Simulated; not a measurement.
# BF2H: what the fields show

```yaml
atoms:
  - { symbol: F, position_ang: [1.1535, 0.4596, -0.3635] }
  - { symbol: B, position_ang: [-0.0017, -0.0292, 0.0237] }
  - { symbol: F, position_ang: [-1.0944, 0.5313, -0.4405] }
  - { symbol: H, position_ang: [-0.0574, -0.9617, 0.7803] }
```

All numbers below come from RKS PBE0-D4/def2-SVP.

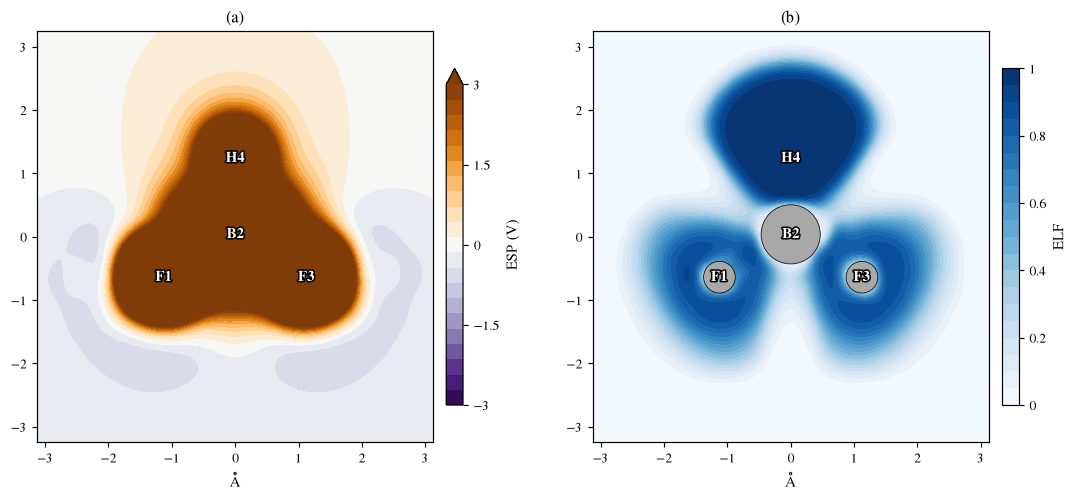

Figure 1. (a) molecular electrostatic potential; (b) ELF on the molecular plane. Grey discs cover the atomic cores in the ELF map.

> Describe what can be read from this map.

Atoms in the plane: F, B and H. B–F (1.31 Å): the ELF peaks at about 0.85 between the atoms: a shared but strongly polarised pair. B–H (1.20 Å): the ELF climbs to about 1 towards the hydrogen, as it does in any bond to H; an ordinary covalent bond to hydrogen. The ELF also peaks beside F1 and F3, away from the bonds: lone-pair regions. In this plane, outside the dense part of the molecule, the potential is most negative (−0.6 V) near F1 and F3.

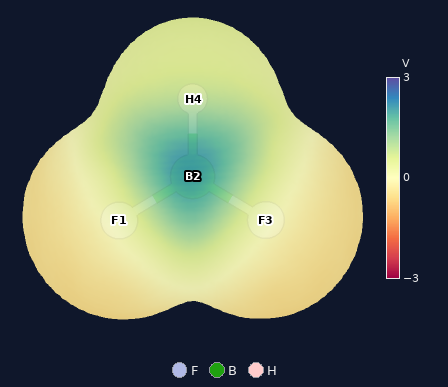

Figure 2. The electrostatic potential painted on the density surface at 0.002 e/bohr³, seen across its widest extent; red is negative and blue positive.

> Which sites attract a positive test charge, and which a negative one?

A positive charge is drawn to the negative regions and a negative charge to the positive ones. The most negative region (about −0.6 V, or −14 kcal/mol for a unit charge) lies over F1 and F3, the most positive (about +2.2 V, or +51 kcal/mol for a unit charge) over B2.

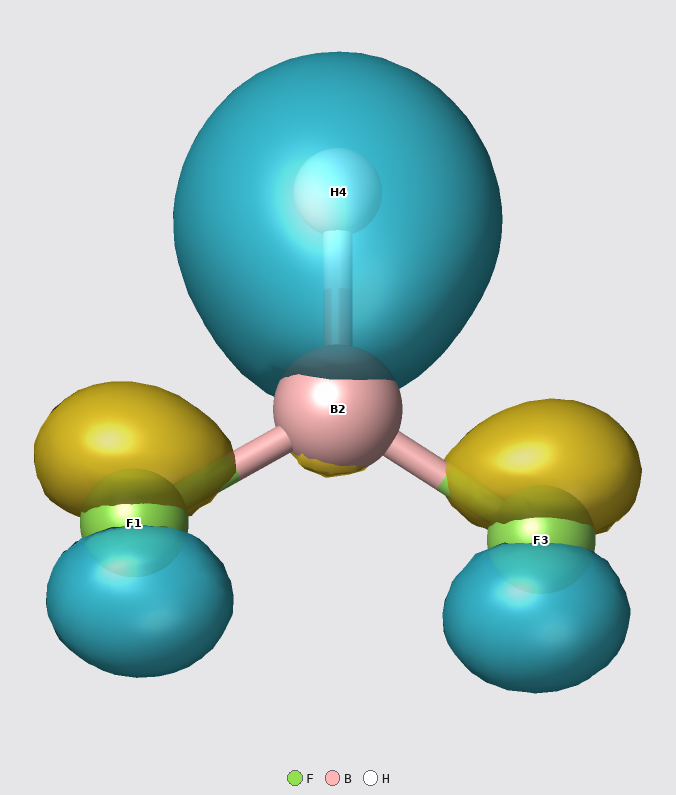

Figure 3. The HOMO at ±0.2 Å⁻³ᐟ² (yellow and cyan are the two phases), seen at a tilt.

> Where does this orbital lie, and at what energy?

By Hirshfeld shares it lies mainly on H4 (about 35 %), B2 (about 30 %), F1 (about 20 %) and F3 (about 20 %); it is symmetric in the molecular plane (an in-plane orbital: σ, lone-pair or in-plane π type). Its energy is −10.69 eV.

Cost: the PBE0-D4/def2-SVP relaxation behind this (4 atoms in its input) took 7.2 s (wall time) on one thread of Intel Xeon at 2.5 GHz (Skylake/Cascade Lake), with a peak memory of 0.11 GiB. Launch command: `dft run input.yaml --threads 1 --pin off --max-ram 2048MiB --backend cpu --events-out ev --progress --plain --runs-dir out`. The host was shared, and the program was a development build.
